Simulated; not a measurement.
# How bonds meet in Na₆Ca₅Mg₃TiAl₈Fe₂Si₂₅O₇₇ glass

A Na₆Ca₅Mg₃TiAl₈Fe₂Si₂₅O₇₇ glass at 2.64 g/cm³. 127 atoms were melted at 3000 K with Guillot and Sator's pair potential (2007) with the boron terms of Wang and co-workers (2018) and cooled to 300 K at 200 K/ps. After that cell and atoms were relaxed with PBE, which took the density from 2.75 to 2.64 g/cm³.

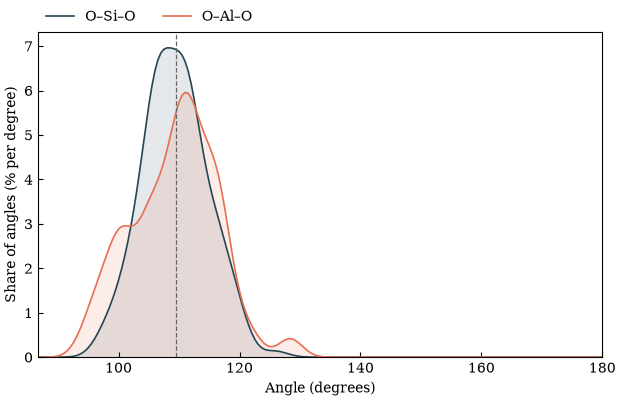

The O–Si–O angles average 109.4° with a standard deviation of 5.3°; every Si atom has four neighbours, and a regular tetrahedron has 109.5° (dashed). The O–Al–O angles average 109.3° with a standard deviation of 7.1°; every Al atom has four neighbours, and a regular tetrahedron has 109.5° (dashed). The curves are smoothed by 2°.

Values given without a source come from calculations.

Measured cost: 22 min on 8 threads of Arm Neoverse V1, shared host (cell relaxation, PBE, spin-polarised, Na6Ca5Mg3TiAl8Fe2Si25O77, 127 atoms, k-mesh 1×1×1, cutoff 420 eV).
